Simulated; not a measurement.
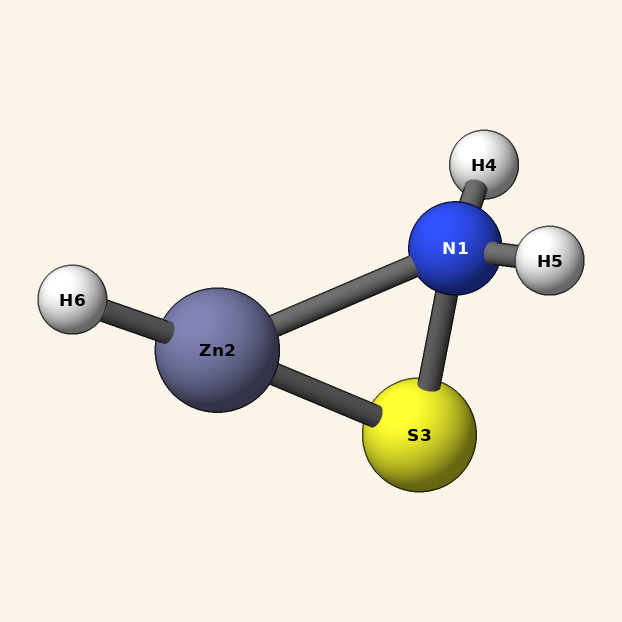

The questions are on Mulliken charges. The geometry was computed by an optimisation with PBE-D4/def2-SVP. No frequency run is at hand to confirm it as a minimum. Level of theory: RKS PBE-D4/def2-SVP.

Which atom carries the highest charge (most positive or least negative)?

Zn2 (0.40 e).

And the lowest?

N1 (−0.35 e).

List the Mulliken charges.

| atom | value (e) |
| --- | --- |
| N1 | −0.35 |
| Zn2 | 0.40 |
| S3 | −0.21 |
| H4 | 0.16 |
| H5 | 0.16 |
| H6 | −0.15 |

Mulliken values depend strongly on the basis set and can even reverse the polarity of a bond.

Time and hardware: the run behind this (6 atoms in its input) took 31 s on 2 threads of Arm Neoverse V1. The host was shared, and the program was a development build.
